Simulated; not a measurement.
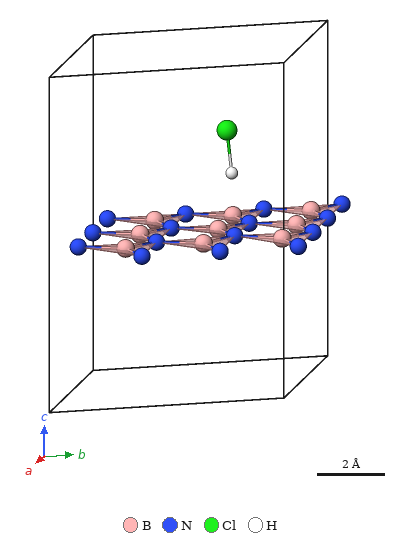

Figure 1. The input geometry (polyhedral view of the cell of the calculation, with the vacuum cut short, seen slightly off an axis; polyhedra are completed across the faces of the cell).

Nudged elastic band, with input and output: B₉HN₉Cl (part 1 of 3)

- system: B₉HN₉Cl (slab, 20 atoms in the cell)
- method: DFT LDA, scalar-relativistic, plane waves, PAW, no spin polarisation

It belongs to a series of runs on one base structure; here: band between the two ends.

Input file
```yaml
crystal:
  lattice:
    - [7.53, 0.0, 0.0]
    - [-3.765, 6.521171, 0.0]
    - [0.0, 0.0, 12.0]
  atoms:
    - { symbol: B, position: [-0.01217331, -0.0094763, 0.08357093] }
    - { symbol: "N", position: [0.20936657, 0.10033147, 0.08287398] }
    - { symbol: B, position: [-0.01267641, 0.32259696, 0.08276052] }
    - { symbol: "N", position: [0.20937191, 0.43361481, 0.08254465] }
    - { symbol: B, position: [-0.01212162, 0.65511703, 0.08322528] }
    - { symbol: "N", position: [0.20939164, 0.76690312, 0.08259978] }
    - { symbol: B, position: [0.32060262, -0.01076757, 0.08311061] }
    - { symbol: "N", position: [0.54271189, 0.10029858, 0.08306378] }
    - { symbol: B, position: [0.32039981, 0.32259516, 0.08276261] }
    - { symbol: "N", position: [0.54263785, 0.43361071, 0.08254985] }
    - { symbol: B, position: [0.32039318, 0.65566296, 0.08266382] }
    - { symbol: "N", position: [0.54264105, 0.76690616, 0.08260362] }
    - { symbol: B, position: [0.65375684, -0.01076558, 0.08310178] }
    - { symbol: "N", position: [0.87608922, 0.10033144, 0.08287748] }
    - { symbol: B, position: [0.65377564, 0.32242296, 0.08304439] }
    - { symbol: "N", position: [0.87610101, 0.43360863, 0.08255282] }
    - { symbol: B, position: [0.65237429, 0.6551201, 0.08323307] }
    - { symbol: "N", position: [0.8760184, 0.76691033, 0.08657253] }
    - { symbol: Cl, position: [0.85884064, 0.73112004, 0.35547323] }
    - { symbol: H, position: [0.86939736, 0.75334866, 0.24631467] }
basis:
  ecutwfc: 420.0
kpoints:
  mp_grid: { grid: [2, 2, 1] }
hamiltonian:
  xc: lda
scf:
  occupations: { method: gaussian, width: 0.02 }
  lower_state_search: "off"
neb:
  images: 3
  f_tol: 0.05
  initial_path: idpp
  max_iterations: 80
  spring: 2.0
  final_atoms:
    - { symbol: B, position: [0.00187027, -0.02558715, 0.0775955] }
    - { symbol: "N", position: [0.22398729, 0.08547751, 0.07756528] }
    - { symbol: B, position: [0.0016801, 0.30778535, 0.07725118] }
    - { symbol: "N", position: [0.22392344, 0.41879647, 0.07716659] }
    - { symbol: B, position: [0.0016741, 0.64085187, 0.07722344] }
    - { symbol: "N", position: [0.22392157, 0.75208933, 0.07718733] }
    - { symbol: B, position: [0.33504, -0.0255839, 0.07760571] }
    - { symbol: "N", position: [0.55737025, 0.08553688, 0.07723491] }
    - { symbol: B, position: [0.33505121, 0.30759858, 0.07758117] }
    - { symbol: "N", position: [0.55737621, 0.41879833, 0.0771313] }
    - { symbol: B, position: [0.33367912, 0.6403185, 0.07781881] }
    - { symbol: "N", position: [0.55731976, 0.75213768, 0.08105273] }
    - { symbol: B, position: [0.66913197, -0.02423495, 0.07788746] }
    - { symbol: "N", position: [0.89066237, 0.08553355, 0.07722601] }
    - { symbol: B, position: [0.66860473, 0.30778789, 0.07724096] }
    - { symbol: "N", position: [0.89065206, 0.41880474, 0.07706053] }
    - { symbol: B, position: [0.66914518, 0.6403163, 0.07776891] }
    - { symbol: "N", position: [0.89066571, 0.752086, 0.07714392] }
    - { symbol: Cl, position: [0.55615114, 0.74333614, 0.35031977] }
    - { symbol: H, position: [0.55700765, 0.74880265, 0.24043845] }
  order_check: true
```

Run on 1 thread of Arm Neoverse V1, 24 GiB of memory available, shared host.

Launched with:
```bash
dft run input.yaml --threads 1 --pin off --max-ram 3072MiB --backend cpu --events-out ev --progress --plain --runs-dir out
```

Output
```
Warning: neb: disabling space-group detection — the band's intermediate images generally break the endpoint symmetry, so no spatial operation reduces the k-mesh or symmetrises the density, except that a semilocal band can use its path's symmetry ahead of convergence; time reversal is kept, so that k and −k are solved as one point where they differ and the mesh holds both, and exact exchange and, on two spinor components, a DFT+U term hold to it where the run has them: on two components no moment then forms, and a state that bears one, which a typed moment (crystal.atoms[].spin; refused beside efield: under a hybrid functional) reaches, can lie lower, under hf by electronvolts; crystal.symmetry.detect: false (a key that needs symmetry detection or time reversal refuses this as the deck is read) with time_reversal: false beside it drops time reversal too
Engine: dft, aarch64-unknown-linux-gnu
Pseudopotentials: kind: paw
Pseudopotential: B, paw, valence charge 3, recommended cutoff 420 eV (normal), B.paw
Pseudopotential: N, paw, valence charge 5, recommended cutoff 420 eV (normal), N.paw
Pseudopotential: Cl, paw, valence charge 7, recommended cutoff 420 eV (normal), Cl.paw
Pseudopotential: H, paw, valence charge 1, recommended cutoff 420 eV (normal), H.paw
Functional definition: SPW92
  exchange = slater_x
  correlation = pw_c
NEB image 0
Crystal: 20 atoms, lattice volume = 589.253 Å³
Basis set: ecut = 420 eV, 11561 PW (Γ)
Bands: 60, of which v1, the nominal top of the filled ones, is band 40 counted from 1 (39 counted from 0)
Symmetry: 1 space group operations
k-points: 4
Non-local potential: B, projectors of the file, l = 0: 2, l = 1: 2, l = 2: 1
Non-local potential: N, projectors of the file, l = 0: 2, l = 1: 2, l = 2: 1
Non-local potential: Cl, projectors of the file, l = 0: 2, l = 1: 2, l = 2: 2
Non-local potential: H, projectors of the file, l = 0: 2, l = 1: 1
PAW form: soft (Blöchl's): semilocal exchange-correlation on the pseudo side does not see the compensation charge
PAW frozen core: B, regenerated for the run's functional, and the local potential with it (the file was generated under x = pbe(κ = 0.804, μ = 0.2195149727645171), c = pbe(β = 0.06672455060314922))
PAW frozen core: N, regenerated for the run's functional, and the local potential with it (the file was generated under x = pbe(κ = 0.804, μ = 0.2195149727645171), c = pbe(β = 0.06672455060314922))
PAW frozen core: Cl, regenerated for the run's functional, and the local potential with it (the file was generated under x = pbe(κ = 0.804, μ = 0.2195149727645171), c = pbe(β = 0.06672455060314922))
PAW one-centre angular grid: B, 110 points (default); XC on 64 Gauss nodes
PAW one-centre angular grid: N, 110 points (default); XC on 64 Gauss nodes
PAW one-centre angular grid: Cl, 110 points (default); XC on 64 Gauss nodes
PAW one-centre angular grid: H, 110 points (default); XC on 64 Gauss nodes
Initial density: superposition of atomic densities (neutral atoms: chi_scale 0, normalization atom), corrected by the library's trained network
Initial wavefunctions: pseudopotential atomic-orbital guess
Functional: x = slater, c = lda
SCF iter   1: F=—  HF=-5797.027480 eV  |F-HF|=—  |Δ(HF+E_count)|=         —  Δρ=5.82e-3  dr2=1.88e-1  ethr=1.77e-3  ⟨swp⟩=13.0  Hψ=1583  notcnv=0  defer=23
preconditioner: auto → Resta (q_TF=auto, 1.956 Å⁻¹)  ε∞=2.0  [insulator: Δε(μ)=4.375 eV  Ē_g=14.002 eV  σ=0.020 eV  W_gap=1.00  n_scr=72 (ndim 8)  ℏωp=13.7 eV  f_vac=0.621  D(μ)=0.00/eV (n_scr^D=0)  ε∞_Penn≈2.0  vacuum switching on, ρ_ref=1.4e-2 e/Å³]
SCF iter   2: F=—  HF=-5796.976712 eV  |F-HF|=—  |Δ(HF+E_count)|=   5.08e-2  Δρ=2.16e-3  dr2=1.67e-2  ethr=2.35e-4  ⟨swp⟩=3.0  Hψ=427  notcnv=0  defer=55
SCF iter   3: F=—  HF=-5796.974909 eV  |F-HF|=—  |Δ(HF+E_count)|=   1.80e-3  Δρ=9.25e-4  dr2=3.62e-3  ethr=2.09e-5  ⟨swp⟩=3.0  Hψ=325  notcnv=0  defer=55
SCF iter   4: F=—  HF=-5796.976177 eV  |F-HF|=—  |Δ(HF+E_count)|=   1.27e-3  Δρ=1.34e-4  dr2=1.15e-4  ethr=4.53e-6  ⟨swp⟩=4.0  Hψ=351  notcnv=0  defer=55
SCF iter   5: F=—  HF=-5796.976232 eV  |F-HF|=—  |Δ(HF+E_count)|=   5.47e-5  Δρ=5.81e-5  dr2=1.54e-5  ethr=1.44e-7  ⟨swp⟩=2.2  Hψ=371  notcnv=0  defer=55
SCF iter   6: F=—  HF=-5796.976290 eV  |F-HF|=—  |Δ(HF+E_count)|=   5.89e-5  Δρ=2.98e-5  dr2=5.09e-6  ethr=1.93e-8  ⟨swp⟩=2.0  Hψ=399  notcnv=0  defer=55
SCF iter   7: F=—  HF=-5796.976290 eV  |F-HF|=—  |Δ(HF+E_count)|=   4.81e-7  Δρ=4.73e-6  dr2=1.19e-7  ethr=6.36e-9  ⟨swp⟩=2.0  Hψ=344  notcnv=0  defer=55
SCF iter   8: F=-5796.976290 eV  HF=-5796.976290 eV  |F-HF|=2.56e-8  |Δ(HF+E_count)|=   7.43e-8  Δρ=1.56e-6  dr2=9.77e-9  ethr=1.25e-10  ⟨swp⟩=4.0  Hψ=727  notcnv=0
SCF 1 converged in 8 iterations: F = -5796.976290 eV  dr2 = 9.77e-9
  greatest PAW one-centre occupation: 0.897 electrons in one spin orbital (limit 2), on the Cl atom at site 18 (counted from 0), in its partial waves of l = 0
NSCF: frozen V_eff on 4 k-points
NEB image 4
SCF iter   1: F=—  HF=-5797.029414 eV  |F-HF|=—  |Δ(HF+E_count)|=         —  Δρ=5.78e-3  dr2=1.87e-1  ethr=1.77e-3  ⟨swp⟩=11.8  Hψ=1533  notcnv=0  defer=20
preconditioner: auto → Resta (q_TF=auto, 1.956 Å⁻¹)  ε∞=2.0  [insulator: Δε(μ)=4.377 eV  Ē_g=14.009 eV  σ=0.020 eV  W_gap=1.00  n_scr=72 (ndim 8)  ℏωp=13.7 eV  f_vac=0.621  D(μ)=0.00/eV (n_scr^D=0)  ε∞_Penn≈2.0  vacuum switching on, ρ_ref=1.4e-2 e/Å³]
SCF iter   2: F=—  HF=-5796.977146 eV  |F-HF|=—  |Δ(HF+E_count)|=   5.23e-2  Δρ=2.14e-3  dr2=1.67e-2  ethr=2.33e-4  ⟨swp⟩=2.5  Hψ=421  notcnv=0  defer=55
SCF iter   3: F=—  HF=-5796.975286 eV  |F-HF|=—  |Δ(HF+E_count)|=   1.86e-3  Δρ=9.15e-4  dr2=3.63e-3  ethr=2.09e-5  ⟨swp⟩=3.0  Hψ=318  notcnv=0  defer=55
SCF iter   4: F=—  HF=-5796.976516 eV  |F-HF|=—  |Δ(HF+E_count)|=   1.23e-3  Δρ=1.38e-4  dr2=1.21e-4  ethr=4.53e-6  ⟨swp⟩=3.8  Hψ=347  notcnv=0  defer=55
SCF iter   5: F=—  HF=-5796.976562 eV  |F-HF|=—  |Δ(HF+E_count)|=   4.63e-5  Δρ=5.83e-5  dr2=1.57e-5  ethr=1.52e-7  ⟨swp⟩=2.2  Hψ=371  notcnv=0  defer=55
SCF iter   6: F=—  HF=-5796.976618 eV  |F-HF|=—  |Δ(HF+E_count)|=   5.60e-5  Δρ=2.95e-5  dr2=4.98e-6  ethr=1.96e-8  ⟨swp⟩=2.0  Hψ=399  notcnv=0  defer=55
SCF iter   7: F=—  HF=-5796.976618 eV  |F-HF|=—  |Δ(HF+E_count)|=   4.20e-7  Δρ=4.37e-6  dr2=1.05e-7  ethr=6.23e-9  ⟨swp⟩=2.0  Hψ=343  notcnv=0  defer=55
SCF iter   8: F=-5796.976618 eV  HF=-5796.976618 eV  |F-HF|=2.35e-8  |Δ(HF+E_count)|=   7.69e-8  Δρ=1.51e-6  dr2=9.17e-9  ethr=1.25e-10  ⟨swp⟩=4.0  Hψ=724  notcnv=0
SCF 2 converged in 8 iterations: F = -5796.976618 eV  dr2 = 9.17e-9
NSCF: frozen V_eff on 4 k-points
NEB end point (image 0): max|allowed force component| = 5.367e-3 eV/Å (the criterion of neb.relax_end_points is 1.000e-2)
NEB end point (image 4): max|allowed force component| = 2.249e-2 eV/Å (the criterion of neb.relax_end_points is 1.000e-2)
NEB image 1
SCF iter   1: F=—  HF=-5796.939425 eV  |F-HF|=—  |Δ(HF+E_count)|=         —  Δρ=5.82e-3  dr2=1.82e-1  ethr=1.77e-3  ⟨swp⟩=12.2  Hψ=1536  notcnv=0  defer=24
[...]
preconditioner: auto → Resta (q_TF=auto, 1.956 Å⁻¹)  ε∞=2.0  [insulator: Δε(μ)=4.322 eV  Ē_g=13.949 eV  σ=0.020 eV  W_gap=1.00  n_scr=72 (ndim 8)  ℏωp=13.7 eV  f_vac=0.618  D(μ)=0.00/eV (n_scr^D=0)  ε∞_Penn≈2.0  vacuum switching on, ρ_ref=1.4e-2 e/Å³]
NEB image 2
preconditioner: auto → Resta (q_TF=auto, 1.956 Å⁻¹)  ε∞=2.0  [insulator: Δε(μ)=4.280 eV  Ē_g=13.922 eV  σ=0.020 eV  W_gap=1.00  n_scr=72 (ndim 8)  ℏωp=13.7 eV  f_vac=0.618  D(μ)=0.00/eV (n_scr^D=0)  ε∞_Penn≈2.0  vacuum switching on, ρ_ref=1.4e-2 e/Å³]
NEB image 3
preconditioner: auto → Resta (q_TF=auto, 1.956 Å⁻¹)  ε∞=2.0  [insulator: Δε(μ)=4.322 eV  Ē_g=13.951 eV  σ=0.020 eV  W_gap=1.00  n_scr=72 (ndim 8)  ℏωp=13.7 eV  f_vac=0.618  D(μ)=0.00/eV (n_scr^D=0)  ε∞_Penn≈2.0  vacuum switching on, ρ_ref=1.4e-2 e/Å³]
NEB iter   1: max|band force component| = 1.153e0 eV/Å  barrier→ = 0.1483 eV  barrier← = 0.1486 eV  Δτ_max = 0.2000 Å  (39 SCF iters)
NEB image 1
Initial density: handed on by an earlier stage of this run
Initial wavefunctions: those handed on with the density
preconditioner: auto → Resta (q_TF=auto, 1.956 Å⁻¹)  ε∞=1.9  [insulator: Δε(μ)=4.443 eV  Ē_g=14.086 eV  σ=0.020 eV  W_gap=1.00  n_scr=72 (ndim 8)  ℏωp=13.7 eV  f_vac=0.622  D(μ)=0.00/eV (n_scr^D=0)  ε∞_Penn≈1.9  vacuum switching on, ρ_ref=1.4e-2 e/Å³]
  greatest PAW one-centre occupation: 0.898 electrons in one spin orbital (limit 2), on the Cl atom at site 18 (counted from 0), in its partial waves of l = 0
NEB image 2
preconditioner: auto → Resta (q_TF=auto, 1.956 Å⁻¹)  ε∞=1.9  [insulator: Δε(μ)=4.232 eV  Ē_g=14.074 eV  σ=0.020 eV  W_gap=1.00  n_scr=72 (ndim 8)  ℏωp=13.7 eV  f_vac=0.622  D(μ)=0.00/eV (n_scr^D=0)  ε∞_Penn≈1.9  vacuum switching on, ρ_ref=1.4e-2 e/Å³]
NEB image 3
preconditioner: auto → Resta (q_TF=auto, 1.956 Å⁻¹)  ε∞=1.9  [insulator: Δε(μ)=4.442 eV  Ē_g=14.086 eV  σ=0.020 eV  W_gap=1.00  n_scr=72 (ndim 8)  ℏωp=13.7 eV  f_vac=0.622  D(μ)=0.00/eV (n_scr^D=0)  ε∞_Penn≈1.9  vacuum switching on, ρ_ref=1.4e-2 e/Å³]
NEB iter   2: max|band force component| = 7.294e-1 eV/Å  barrier→ = 0.1181 eV  barrier← = 0.1184 eV  Δτ_max = 0.2000 Å  (21 SCF iters)
[... from here on the SCF iterations and repeated set-up lines of each step are left out, up to the last step ...]
NEB image 1
NEB image 2
NEB image 3
NEB iter   3: max|band force component| = 3.206e-1 eV/Å  barrier→ = 0.0910 eV  barrier← = 0.0913 eV  CI = image 2  Δτ_max = 0.1487 Å  (21 SCF iters)
NEB image 1
NEB image 2
NEB image 3
NEB iter   4: max|band force component| = 1.130e-1 eV/Å  barrier→ = 0.0860 eV  barrier← = 0.0864 eV  CI = image 2  Δτ_max = 0.1981 Å  (21 SCF iters)
NEB image 1
NEB image 2
NEB image 3
NEB iter   5: max|band force component| = 5.605e-2 eV/Å  barrier→ = 0.0827 eV  barrier← = 0.0831 eV  CI = image 2  Δτ_max = 0.2000 Å  (19 SCF iters)
NEB image 1
NEB image 2
NEB image 3
NEB iter   6: max|band force component| = 4.627e-2 eV/Å  barrier→ = 0.0802 eV  barrier← = 0.0805 eV  CI = image 2  Δτ_max = 0.1994 Å  (20 SCF iters)
NEB image 2
NEB iter   7: max|band force component| = 8.802e-2 eV/Å  barrier→ = 0.0773 eV  barrier← = 0.0777 eV  CI = image 2  Δτ_max = 0.1983 Å  (7 SCF iters)
NEB image 1
NEB image 2
NEB image 3
NEB iter   8: max|band force component| = 5.611e-2 eV/Å  barrier→ = 0.0751 eV  barrier← = 0.0754 eV  CI = image 2  Δτ_max = 0.1662 Å  (18 SCF iters)
NEB image 1
NEB image 2
preconditioner: auto → Resta (q_TF=auto, 1.956 Å⁻¹)  ε∞=1.9  [insulator: Δε(μ)=4.443 eV  Ē_g=14.050 eV  σ=0.020 eV  W_gap=1.00  n_scr=72 (ndim 8)  ℏωp=13.7 eV  f_vac=0.621  D(μ)=0.00/eV (n_scr^D=0)  ε∞_Penn≈1.9  vacuum switching on, ρ_ref=1.4e-2 e/Å³]
NEB image 3
preconditioner: auto → Resta (q_TF=auto, 1.956 Å⁻¹)  ε∞=1.9  [insulator: Δε(μ)=4.499 eV  Ē_g=14.095 eV  σ=0.020 eV  W_gap=1.00  n_scr=72 (ndim 8)  ℏωp=13.7 eV  f_vac=0.622  D(μ)=0.00/eV (n_scr^D=0)  ε∞_Penn≈1.9  vacuum switching on, ρ_ref=1.4e-2 e/Å³]
NEB image 1
NSCF: frozen V_eff on 4 k-points
NEB image 3
NSCF: frozen V_eff on 4 k-points
NEB image 2
NSCF: frozen V_eff on 4 k-points
the search or the solves at the SCF's close seem to have found levels that the self-consistency loop had missed (the run counts 1). By its estimate they hold under 1e-12 electrons; where the run keeps them, the occupations were computed again with them
```

Cost: the LDA path search behind this (20 atoms in its input) needed 6.6 min of wall time on one thread of Arm Neoverse V1. The machine was shared with other jobs. The program was a development build.
